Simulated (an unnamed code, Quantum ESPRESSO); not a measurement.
# Lattice dynamics of LiCl (Fm-3m) in two programs, part 2 of 4

Wanted: phonon bands, density of states and zone-centre response of LiCl (Fm-3m).

Quantum ESPRESSO 7.5; DFT LDA, scalar-relativistic, plane waves, JTH PAW pseudopotentials.

So far. Step 2 (A probe with smearing): A gap of 6.0 eV opens on this mesh, so the crystal is taken as an insulator; the start stands at -3.2 GPa. Step 4 (Ground state): The cell stands at -0.16 GPa, close enough for phonons. The relaxed cell has a = 4.972 Å (conventional setting).

The database entry behind the starting cell differs from later determinations by our own check (0.1 to 0.3 % short, probably kX units), so it need not match the best structure at ambient conditions.

### 5. Linear response on the mesh

Linear response treats each wavevector in the unit cell, with no supercell; the 4×4×4 mesh fixes the range of the force constants to be had.

The input, ph.in:

```
phonons
&inputph
   prefix = 'x'
   outdir = './tmp'
   fildyn = 'x.dyn'
   tr2_ph = 1.0d-18
   epsil = .true.
   ldisp = .true.
   nq1 = 4
   nq2 = 4
   nq3 = 4
/
```

On the command line:

```bash
$ OMP_NUM_THREADS=1 mpirun -n 2 ph.x -nk 2 -in ph.in > ph.out
```

Numbers of over 12 decimals in the logs are rounded to 6 here.

What it wrote:

```text
[banners, grids, parts of the stress and lines that vanish by symmetry left out]
[banner, memory and clock lines left out]
Program PHONON v.7.5

[...]
Exchange-correlation= PW
                           (   1   4   0   0   0   0   0)
[...]
(   8 q-points):
[...]
kinetic-energy cut-off    =      50.0000  Ry
     charge density cut-off    =     250.0000  Ry
     convergence threshold     =      1.0E-18
[...]
Exchange-correlation= PW
                           (   1   4   0   0   0   0   0)
[...]
q = (   0.0000000   0.0000000   0.0000000 )
     49 Sym.Ops. (with q -> -q+G )
     G cutoff =  558.9910  (  13803 G-vectors)     FFT grid: ( 36, 36, 36)
     G cutoff =  447.1928  (   9841 G-vectors)  smooth grid: ( 30, 30, 30)
     number of k points=    29
[...]
Mode symmetry, O_h (m-3m)  point group:
[...]
Dielectric constant
[...]
End of electric fields calculation
          Dielectric constant in cartesian axis
          (       3.184022662      -0.000000000      -0.000000000 )
          (      -0.000000000       3.184022662      -0.000000000 )
          (      -0.000000000       0.000000000       3.184022662 )
          Effective charges (d Force / dE) in cartesian axis without acoustic sum rule applied (asr)
           atom    1  Li    Mean Z*:        1.15316
      Ex  (        1.15316        0.00000        0.00000 )
      Ey  (        0.00000        1.15316        0.00000 )
      Ez  (        0.00000        0.00000        1.15316 )
           atom    2  Cl    Mean Z*:       -1.16805
      Ex  (       -1.16805       -0.00000       -0.00000 )
      Ey  (       -0.00000       -1.16805        0.00000 )
      Ez  (       -0.00000        0.00000       -1.16805 )
          Effective charges Sum: Mean:       -0.01488
[...]
Effective charges (d Force / dE) in cartesian axis with asr applied:
           atom    1  Li    Mean Z*:        1.16060
[...]
atom    2  Cl    Mean Z*:       -1.16060
[...]
Representation #   1 modes #   1   2   3
[...]
End of self-consistent calculation
     Convergence has been achieved
     Representation #   2 modes #   4   5   6
[...]
End of self-consistent calculation
     Convergence has been achieved
[...]
Dielectric constant in cartesian axis
          (       3.184022662      -0.000000000      -0.000000000 )
          (      -0.000000000       3.184022662      -0.000000000 )
          (      -0.000000000       0.000000000       3.184022662 )
          Effective charges (d Force / dE) in cartesian axis without acoustic sum rule applied (asr)
           atom    1  Li    Mean Z*:        1.15316
      Ex  (        1.15316        0.00000        0.00000 )
      Ey  (        0.00000        1.15316        0.00000 )
      Ez  (        0.00000        0.00000        1.15316 )
           atom    2  Cl    Mean Z*:       -1.16805
      Ex  (       -1.16805       -0.00000       -0.00000 )
      Ey  (       -0.00000       -1.16805        0.00000 )
      Ez  (       -0.00000        0.00000       -1.16805 )
          Effective charges Sum: Mean:       -0.01488
[...]
Effective charges (d Force / dE) in cartesian axis with asr applied:
           atom    1  Li    Mean Z*:        1.16060
[...]
atom    2  Cl    Mean Z*:       -1.16060
[...]
Effective charges (d P / du) in cartesian axis
[...]
q = (    0.000000000   0.000000000   0.000000000 )
[...]
freq (    1) =       0.014221 [THz] =       0.474354 [cm-1]
     freq (    2) =       0.014221 [THz] =       0.474354 [cm-1]
     freq (    3) =       0.014221 [THz] =       0.474354 [cm-1]
     freq (    4) =       6.874847 [THz] =     229.320202 [cm-1]
     freq (    5) =       6.874847 [THz] =     229.320202 [cm-1]
     freq (    6) =       6.874847 [THz] =     229.320202 [cm-1]
[...]
Mode symmetry, O_h (m-3m)  point group:
     freq (   1-   3) =          0.5  [cm-1]   --> T_1u G_15  G_4- I
     freq (   4-   6) =        229.3  [cm-1]   --> T_1u G_15  G_4- I
[...]
Mode symmetry, C_3v (3m)   point group:
[...]
Representation #   1 mode #   1
[...]
End of self-consistent calculation
     Convergence has been achieved
     Representation #   2 mode #   2
[...]
End of self-consistent calculation
     Convergence has been achieved
     Representation #   3 modes #   3   4
[...]
Convergence has been achieved
     Representation #   4 modes #   5   6
[...]
Convergence has been achieved
[...]
q = (   -0.250000000   0.250000000  -0.250000000 )
[...]
freq (    1) =       2.679969 [THz] =      89.394156 [cm-1]
     freq (    2) =       2.679969 [THz] =      89.394156 [cm-1]
     freq (    3) =       4.554908 [THz] =     151.935369 [cm-1]
     freq (    4) =       6.957584 [THz] =     232.080034 [cm-1]
     freq (    5) =       6.957584 [THz] =     232.080034 [cm-1]
     freq (    6) =      12.450284 [THz] =     415.296780 [cm-1]
[...]
Mode symmetry, C_3v (3m)   point group:
     freq (   1-   2) =         89.4  [cm-1]   --> E    L_3
     freq (   3-   3) =        151.9  [cm-1]   --> A_1  L_1
     freq (   4-   5) =        232.1  [cm-1]   --> E    L_3
     freq (   6-   6) =        415.3  [cm-1]   --> A_1  L_1
[...]
Mode symmetry, D_3d (-3m)  point group:
[...]
Representation #   1 mode #   1
[...]
Convergence has been achieved
     Representation #   2 modes #   2   3
[...]
Convergence has been achieved
     Representation #   3 mode #   4
[...]
Convergence has been achieved
     Representation #   4 modes #   5   6
[...]
Convergence has been achieved
[...]
q = (    0.500000000  -0.500000000   0.500000000 )
[...]
freq (    1) =       3.785373 [THz] =     126.266441 [cm-1]
     freq (    2) =       3.785373 [THz] =     126.266441 [cm-1]
[...]
Mode symmetry, D_3d (-3m)  point group:
     freq (   1-   2) =        126.3  [cm-1]   --> E_g  L_3
     freq (   3-   3) =        213.9  [cm-1]   --> A_1g L_1
     freq (   4-   5) =        234.3  [cm-1]   --> E_u  L_3'
     freq (   6-   6) =        418.3  [cm-1]   --> A_2u L_2'
[...]
Mode symmetry, C_4v (4mm)  point group:
[...]
Convergence has been achieved
[...]
Convergence has been achieved
[...]
Convergence has been achieved
[...]
Convergence has been achieved
[...]
q = (    0.000000000   0.500000000   0.000000000 )
[...]
Mode symmetry, C_4v (4mm)  point group:
     freq (   1-   2) =         97.3  [cm-1]   --> E    G_5 D_5
     freq (   3-   3) =        166.9  [cm-1]   --> A_1  G_1 D_1
     freq (   4-   5) =        237.7  [cm-1]   --> E    G_5 D_5
     freq (   6-   6) =        338.0  [cm-1]   --> A_1  G_1 D_1
[...]
Mode symmetry, C_s (m)     point group:
[...]
q = (    0.750000000  -0.250000000   0.750000000 )
[...]
Mode symmetry, C_s (m)     point group:
     freq (   1-   1) =        130.1  [cm-1]   --> A''
     freq (   2-   2) =        159.5  [cm-1]   --> A'
     freq (   3-   3) =        188.0  [cm-1]   --> A'
     freq (   4-   4) =        237.0  [cm-1]   --> A''
     freq (   5-   5) =        250.0  [cm-1]   --> A'
     freq (   6-   6) =        325.4  [cm-1]   --> A'
[...]
Mode symmetry, C_2v (mm2)  point group:
[...]
q = (    0.500000000   0.000000000   0.500000000 )
[...]
Mode symmetry, C_2v (mm2)  point group:
     freq (   1-   1) =        127.3  [cm-1]   --> B_1  D_3  S_3
     freq (   2-   2) =        143.3  [cm-1]   --> B_2  D_4  S_4
     freq (   3-   3) =        191.1  [cm-1]   --> A_1  D_1  S_1
     freq (   4-   4) =        230.9  [cm-1]   --> B_1  D_3  S_3
     freq (   5-   5) =        249.0  [cm-1]   --> B_2  D_4  S_4
     freq (   6-   6) =        360.8  [cm-1]   --> A_1  D_1  S_1
[...]
Mode symmetry, D_4h(4/mmm) point group:
[...]
Convergence has been achieved
[...]
Convergence has been achieved
[...]
Convergence has been achieved
[...]
Convergence has been achieved
[...]
q = (    0.000000000  -1.000000000   0.000000000 )
[...]
freq (    5) =       7.282442 [THz] =     242.916101 [cm-1]
     freq (    6) =       7.994090 [THz] =     266.654139 [cm-1]
[...]
Mode symmetry, D_4h(4/mmm) point group:
     freq (   1-   2) =        127.5  [cm-1]   --> E_u  X_5' M_5'
     freq (   3-   3) =        191.7  [cm-1]   --> A_2u X_4' M_4'
     freq (   4-   5) =        242.9  [cm-1]   --> E_u  X_5' M_5'
     freq (   6-   6) =        266.7  [cm-1]   --> A_2u X_4' M_4'
[...]
Mode symmetry, D_2d (-42m) point group:
[...]
Representation #   1 mode #   1
[...]
Convergence has been achieved
     Representation #   2 mode #   2
[...]
Convergence has been achieved
     Representation #   3 modes #   3   4
[...]
End of self-consistent calculation
     Convergence has been achieved
     Representation #   4 modes #   5   6
[...]
End of self-consistent calculation
     Convergence has been achieved
[...]
q = (   -0.500000000  -1.000000000   0.000000000 )
[...]
freq (    1) =       4.890246 [THz] =     163.121036 [cm-1]
     freq (    2) =       5.051526 [THz] =     168.500776 [cm-1]
     freq (    3) =       5.051526 [THz] =     168.500776 [cm-1]
     freq (    4) =       7.695662 [THz] =     256.699640 [cm-1]
     freq (    5) =       7.695662 [THz] =     256.699640 [cm-1]
     freq (    6) =       8.281087 [THz] =     276.227318 [cm-1]
[...]
Mode symmetry, D_2d (-42m) point group:
     freq (   1-   1) =        163.1  [cm-1]   --> A_1  X_1  W_1
     freq (   2-   3) =        168.5  [cm-1]   --> E    X_5  W_3
     freq (   4-   5) =        256.7  [cm-1]   --> E    X_5  W_3
     freq (   6-   6) =        276.2  [cm-1]   --> B_2  X_3  W_2
```

Hardware: 2 MPI ranks of Intel Xeon Platinum 8375C at 2.90GHz (Ice Lake), shared host.

Numbers from this step:

* miss of the charge sum rule: 0.01489 e
* largest acoustic frequency at the zone centre before the sum rule: 0.47 cm⁻¹
* highest optical zone-centre mode (no LO-TO term): 229.3 cm⁻¹
* lowest optical zone-centre mode: 229.3 cm⁻¹
* mean high-frequency dielectric constant: 3.184
* largest Born charge in size (third of the trace): 1.168 e
* lowest mode on the q mesh (acoustic ones at the zone centre apart): 89.39 cm⁻¹

Frequencies (cm⁻¹) at each irreducible wavevector; negative means imaginary. Frequencies by wavevector:

```
  q (fractions)  star  mode 1  mode 2  mode 3  mode 4  mode 5  mode 6
          0 0 0     1    0.47    0.47    0.47   229.3   229.3   229.3
       0 0 0.25     8   89.39   89.39   151.9   232.1   232.1   415.3
       0 0 -0.5     4   126.3   126.3   213.9   234.3   234.3   418.3
    0 0.25 0.25     6    97.3    97.3   166.9   237.7   237.7     338
    0 0.25 -0.5    24   130.1   159.5     188     237     250   325.4
   0 0.25 -0.25    12   127.3   143.3   191.2   230.9     249   360.8
    0 -0.5 -0.5     3   127.5   127.5   191.7   242.9   242.9   266.6
0.25 -0.5 -0.25     6   163.1   168.5   168.5   256.7   256.7   276.2
```

Born charge (rows field, columns displacement), before the sum rule (e), principal values of the symmetric part by kind of site:

```
atom  atoms with these values    low  middle   high   mean
 Li1                        1   1.15    1.15   1.15   1.15
 Cl2                        1  -1.17   -1.17  -1.17  -1.17
```

In full for Li1:

```
1.15 0.00 0.00
0.00 1.15 0.00
0.00 0.00 1.15
```

High-frequency dielectric tensor:

```
3.18 0.00 0.00
0.00 3.18 0.00
0.00 0.00 3.18
```

The acoustic modes at Γ come out as far as 0.5 cm⁻¹ from zero, where they should vanish, a small numerical error; the Born charges miss their sum rule by 0.015 e, which is good.

### 6. Force constants in real space

The dynamical matrices of the mesh are Fourier-transformed to force constants in real space, after the long-range dipole part is taken out.

The input, q2r.in:

```
&input
   fildyn = 'x.dyn'
   zasr = 'crystal'
   flfrc = 'x.fc'
/
```

On the command line:

```bash
$ q2r.x < q2r.in > q2r.out
```

What it wrote:

```text
[banners, grids, parts of the stress and lines that vanish by symmetry left out]
[banner, memory and clock lines left out]
Program Q2R v.7.5

  reading grid info from file x.dyn0

  reading force constants from file x.dyn1
 macroscopic fields = T
   3.18402  -0.00000  -0.00000
  -0.00000   3.18402   0.00000
[...]
na=            1
[...]
na=            2
[...]
-0.00000  -1.16805   0.00000
  -0.00000   0.00000  -1.16805
  Norm of the difference between old and new effective charges:    0.018230
  alpha Ewald:    2.235964
  nqs=            1
 q=   0.00000000  0.00000000  0.00000000
  reading force constants from file x.dyn2
  alpha Ewald:    2.235964
  nqs=            8
 q=  -0.25000000  0.25000000 -0.25000000
[...]
reading force constants from file x.dyn7
  alpha Ewald:    2.235964
  nqs=            3
[...]
reading force constants from file x.dyn8
  alpha Ewald:    2.235964
  nqs=            6
[...]
q=  -1.00000000 -0.50000000  0.00000000
 q=   0.00000000 -0.50000000 -1.00000000

      q-space grid ok, #points =   64

      fft-check success (sum of imaginary terms < 10^-12)
```

### 7. Interpolated phonon bands

From the force constants any wavevector is cheap; points of the mesh come back as solved, but for the sum rule and, in polar crystals, the LO-TO term at Γ; the rest is interpolation.

The input, matdyn.in:

```
&input
   asr = 'crystal'
   flfrc = 'x.fc'
   flfrq = 'x.freq'
   flvec = 'x.modes'
   q_in_band_form = .true.
   q_in_cryst_coord = .true.
/
8
  0.0000000   0.0000000   0.0000000  12  ! GAMMA
 -0.0000000   0.5000000   0.5000000  12  ! X
 -0.0000000   0.6250000   0.3750000   1  ! U
 -0.3750000   0.3750000  -0.0000000  12  ! K
  0.0000000   0.0000000   0.0000000  12  ! GAMMA
 -0.0000000   0.5000000  -0.0000000  12  ! L
 -0.2500000   0.5000000   0.2500000  12  ! W
 -0.0000000   0.5000000   0.5000000   1  ! X
```

On the command line:

```bash
$ matdyn.x -in matdyn.in > matdyn.out
```

What it wrote:

```text
[banner, memory and clock lines left out]
Program MATDYN v.7.5

 mass for atomic type   1 not given; uses mass from file x.fc
 mass for atomic type   2 not given; uses mass from file x.fc
 Norm of the difference between old and new effective charges:    4.256e-17

 Norm of the difference between old and new force-constants:   5.67382e-07
```

Read from the output:

- lowest frequency on the path: 0 cm⁻¹

Matdyn.x, sum rule crystal. Phonon branches along the path, in cm⁻¹:

```
    point  branch 1  branch 2  branch 3  branch 4  branch 5  branch 6
        Γ         0         0         0       229       229       412
        X       128       128       192       243       243       267
        U       136       176       182       241       260       289
jump to K       136       176       182       241       260       289
        Γ         0         0         0       229       229       412
        L       126       126       214       234       234       418
        W       163       168       168       257       257       276
        X       128       128       192       243       243       267
```

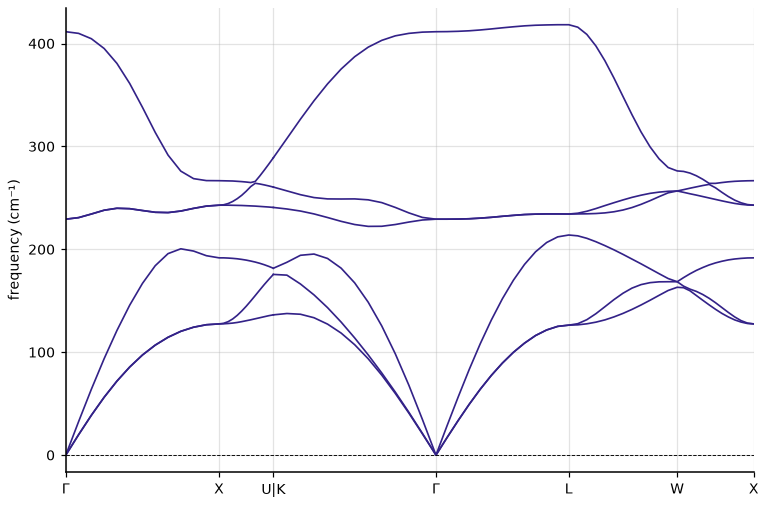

Phonon branches along the path.

All branches are real along the path.

### 8. Density of states

Sums over the zone need many more wavevectors than were solved, so the interpolation is sampled on a dense mesh.

The input, matdyn.in:

```
&input
   asr = 'crystal'
   flfrc = 'x.fc'
   dos = .true.
   fldos = 'x.dos'
   nk1 = 16
   nk2 = 16
   nk3 = 16
   deltaE = 1.0
/
```

On the command line:

```bash
$ matdyn.x -in matdyn.in > matdyn.out
```

What it wrote:

```text
[banner, memory and clock lines left out]
Program MATDYN v.7.5

 mass for atomic type   1 not given; uses mass from file x.fc
 mass for atomic type   2 not given; uses mass from file x.fc
 Norm of the difference between old and new effective charges:    4.256e-17

 Norm of the difference between old and new force-constants:   5.67382e-07
```

Numbers from this step:

```yaml
share_of_modes_beyond_3i_cm_minus1_on_the_dense_interpolated_mesh: 0
zero_point_energy_per_atom: 39.24 meV
heat_capacity_at_300_k: 22.72 J/(mol atoms K)
vibrational_entropy_at_300_k: 27.67 J/(mol atoms K)
```

The phonon density of states has structure finer than the step of the table below, so its rows give means over 25 cm⁻¹, whole bins alone (the curve runs from 0 to 418 cm⁻¹). Peaks (cm⁻¹: height): total 136.0: 0.0507, 188.0: 0.0622, 240.0: 0.105; Cl 136.0: 0.0473, 188.0: 0.0549, 242.0: 0.0121; Li 240.0: 0.0935.

Tetrahedra. The phonon density of states by wavenumber; means over each step; values in 1/cm⁻¹/cell:

```
wavenumber (cm⁻¹)    total       Cl       Li
               25   2.7e-4   2.2e-4   4.1e-5
               50  0.00148  0.00127   2.2e-4
               75  0.00424  0.00369   5.6e-4
              100   0.0106  0.00941  0.00117
              125   0.0344   0.0317  0.00268
              150   0.0276   0.0257  0.00192
              175   0.0203   0.0183  0.00195
              200   0.0212   0.0191  0.00216
              225   0.0243  0.00191   0.0224
              250   0.0546  0.00711   0.0475
              275  0.00506   2.8e-4  0.00478
              300  0.00626   1.1e-4  0.00616
              325  0.00637   1.1e-4  0.00626
              350  0.00660   1.8e-4  0.00642
              375  0.00706   3.1e-4  0.00675
              400  0.00818   5.8e-4  0.00760
```

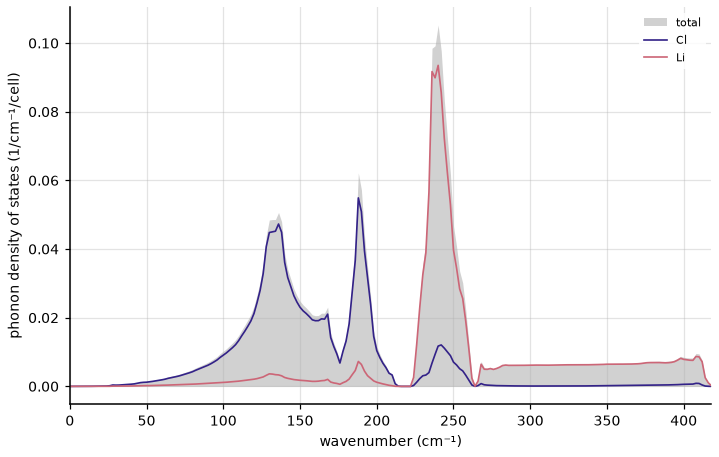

Phonon density of states, plotted against wavenumber.

Harmonic thermodynamic functions per atom, summed over the density of states scaled to three modes an atom; melting is ignored. Thermodynamic functions:

```
T (K)  F_vib (meV/atom)  S (J/mol-atom/K)  C_V (J/mol-atom/K)
    0             39.24                 0                   0
   50             39.06             1.442               4.136
  100             36.93             7.127               12.78
  200             23.21             18.88                20.4
  300             -1.14             27.67               22.72
  400            -33.42             34.35               23.64
  500            -71.88             39.68                24.1
  600            -115.4              44.1               24.35
  700            -163.1             47.86                24.5
  800            -214.4             51.14               24.61
  900            -268.9             54.04               24.68
 1000            -326.3             56.65               24.73
```

At 300 K the heat capacity has reached 91 % of the Dulong-Petit value.

### 9. Zone-centre analysis

A rigid shift of the crystal must cost nothing, but grids and finite bases break this; the acoustic sum rule is imposed before the matrix is diagonalised again. With Born charges the intensities follow, and the static dielectric tensor.

The input, dynmat.in:

```
&input
   fildyn = 'x.dyn1'
   asr = 'simple'
   fileig = 'dynmat.eig'
   lperm = .true.
/
```

On the command line:

```bash
$ dynmat.x -in dynmat.in > dynmat.out
```

What it wrote:

```text
[banner, memory and clock lines left out]
Program DYNMAT v.7.5

     Reading Dynamical Matrix from file x.dyn1
     ...Force constants read
     ...epsilon and Z* read
     A direction for q was not specified:TO-LO splitting will be absent

     Polarizability (A^3 units)
     multiply by 0.578701 for Clausius-Mossotti correction
         5.339831   -0.000000   -0.000000
        -0.000000    5.339831    0.000000
        -0.000000   -0.000000    5.339831

     IR activities are in (D/A)^2/amu units

# mode   [cm-1]    [THz]      IR
    1     -0.00   -0.0000    0.0000
    2     -0.00   -0.0000    0.0000
    3      0.00    0.0000    0.0000
    4    229.31    6.8746    5.3546
    5    229.31    6.8746    5.3546
    6    229.31    6.8746    5.3546

Electronic dielectric permittivity tensor (relative, adimensional)
         3.184023   -0.000000   -0.000000
        -0.000000    3.184023    0.000000
        -0.000000   -0.000000    3.184023

 ... with zone-center polar mode contributions
        10.252754   -0.000000   -0.000000
        -0.000000   10.252754    0.000000
        -0.000000    0.000000   10.252754
```

Hardware: 1 thread.

Numbers from this step:

* mean static dielectric constant: 10.25

Unit eigenvectors of the mass-weighted matrix after the sum rule; no LO-TO term. Modes at Γ, with each element's share of the kinetic energy:

```
mode  frequency (cm⁻¹)  symmetry  Li %  Cl %
   1               0.0  acoustic    16    84
   2               0.0  acoustic    16    84
   3               0.0  acoustic    16    84
   4             229.3       T1u    84    16
   5             229.3       T1u    84    16
   6             229.3       T1u    84    16
```

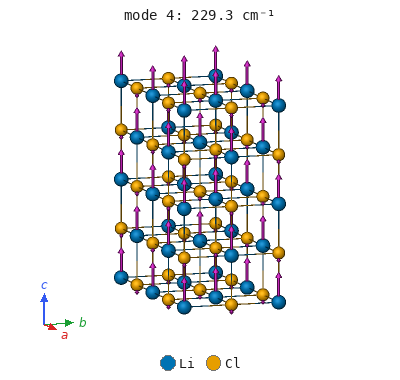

Displacement patterns of mode 4 at Γ; arrows are exaggerated. 2×1×2 conventional cells are drawn. Some periodic images of atoms are drawn too.

Degenerate modes summed, no LO-TO term. Infrared lines, with heights relative to the strongest:

```
position (cm⁻¹)  lines merged  label  IR intensity, relative
            229             3    T1u                     100
```

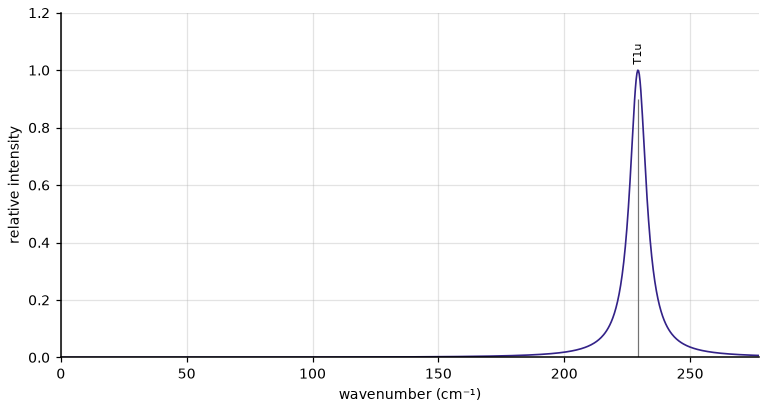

The infrared spectrum, broadened with Lorentzians of width 8 cm⁻¹; bars mark the lines.

Static dielectric tensor (ions relaxed, fixed cell):

```
10.25  0.00  0.00
 0.00 10.25  0.00
 0.00  0.00 10.25
```

The rule moves no optical mode by more than 0.1 cm⁻¹.

(Part 2 of 4 ends here.)

[Host names and launcher messages were left out of these logs when they were recorded.]

[Logs are printed without paths, hosts, clocks, repeated set-up lines and the standing remarks that a program may print on its own settings, such as how far it seeks lower states.]

[Hosts, paths, dates, database ids (printed as entryN), source tags and the programs' standing remarks are cut or masked in the printed files.]
